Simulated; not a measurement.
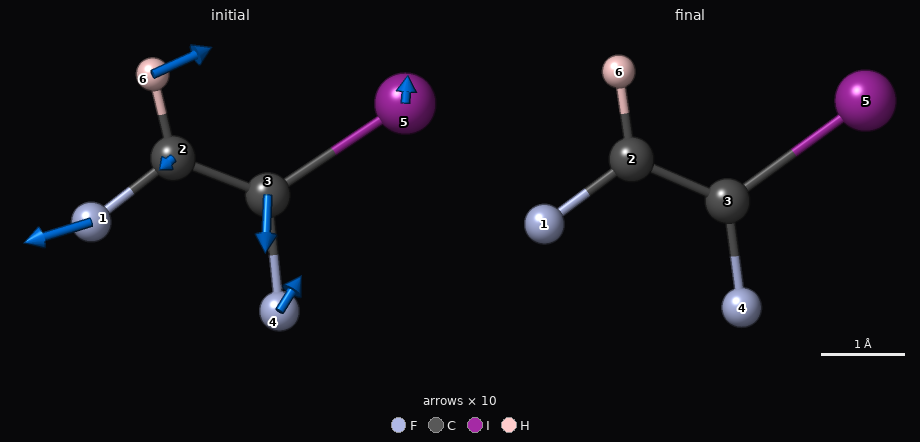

The structure of C2HF2I before (left) and after (right) a relaxation, at one scale. The blue arrows give the displacements, magnified 10 times.

Style: ball-and-stick. Shown at a tilt.

The run was meant to prepare an end point of a later path (torsion) calculation, from a guessed geometry; whether the relaxed structure still is that end point isn't judged here.

Method: RKS PBE-D4/def2-SVP. (no spin polarisation; force threshold 0.015 eV/Å; at most 40 steps)

### What changed between the two?

Over 6 geometry steps the energy falls by 0.332 eV. The largest force component goes from 3.7 to 0.005 eV/Å. The atom that moves furthest after the best rigid fit is F1 (0.089 Å). Largest moves by element: F 0.089 Å, H 0.085 Å, C 0.074 Å, I 0.036 Å. Among the contacts that change: C3–F4 1.435 → 1.330 Å, C3–I5 2.038 → 2.107 Å, F1–C2 1.279 → 1.339 Å, C2–C3 1.318 → 1.348 Å. Among the angles between lasting bonds that change: C2–C3–F4 118.1° → 122.5°, F1–C2–H6 111.3° → 115.5°, C2–C3–I5 126.1° → 122.0°. Cost: 21 s on 1 thread of Intel(R) Xeon(R) Processor @ 2.70GHz, with other jobs on the host, peak memory 0.13 GiB.
